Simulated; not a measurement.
# What relaxation does to amorphous germanium

Amorphous germanium at 5.23 g/cm³. The cell comes from a melt at 3500 K, run with Tersoff's potential (1989) and cooled to 300 K at 6 K/ps, then annealed at 1300 K for 20 ps. After that the atoms were relaxed with PBE in the fixed cell. The density is an input, not a result. At this density PBE finds a pressure of 3.4 GPa: the cell would rather grow. The plots compare the cell that the potential left with the relaxed one, as smoothed shares.

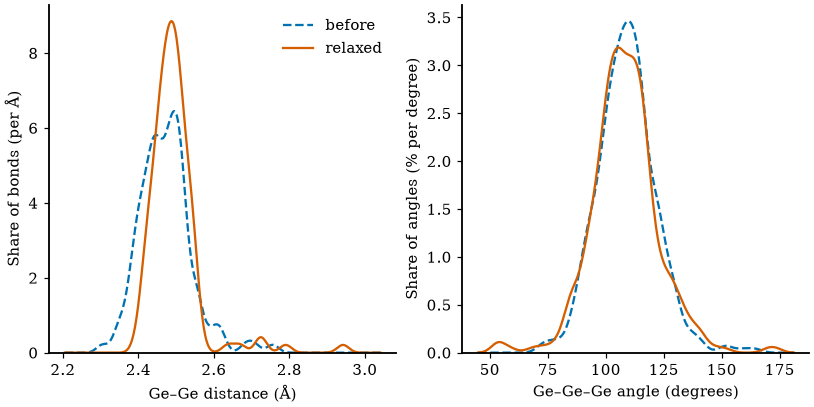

The mean Ge–Ge bond goes from 2.473 to 2.497 Å. The Ge–Ge–Ge angles average 109.0° before and 108.1° after, with standard deviations of 12.7° and 14.6°. The relaxation frees 45 meV per atom; the start was a snapshot at 300 K, so about 39 meV of it is heat, and part of the first spread is thermal motion. Six of the 61 Ge atoms end with another number of Ge neighbours.

Values given without a source come from calculations.

Run times and hardware (PBE, Ge, 61 atoms, k-mesh 1×1×1, cutoff 420 eV), all on 4 threads of AMD EPYC 9R14 (Zen 4), shared host:

| run | wall time |
| --- | --- |
| SCF | 15 s |
| relaxation of atoms | 2 min |
